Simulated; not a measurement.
# C on Pd(111): the work function

The potential energy of an electron, averaged over planes parallel to the surface, for a clean slab of Pd(111) and one with C on its upper face (PBE). Zero is each slab's Fermi level.

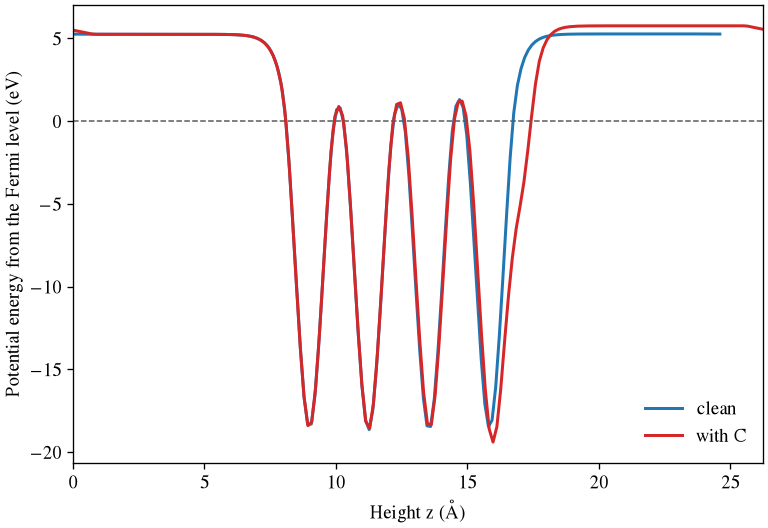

There is one C atom to 13.1 Å² of surface. C raises the work function of the covered face from 5.27 to 5.76 eV; the bare lower face of the same slab stays at 5.25 eV. A rise means that the layer carries a dipole with its negative end outwards, of 0.04 e Å for each adsorbate. The slopes at the cell's edges are the counter-step of the dipole correction.

Unless a measurement is named, the values are calculated.

Measured cost of the runs behind these results (PBE, cutoff 420 eV), all on 4 threads of Arm Neoverse V1, shared host:

| run | formula | atoms | k-mesh | wall time |
| --- | --- | --- | --- | --- |
| relaxation of atoms | Pd | 4 | 12×12×1 | 13 s |
| relaxation of atoms and DOS | Pd8C | 18 | 6×6×1 | 5.8 min |
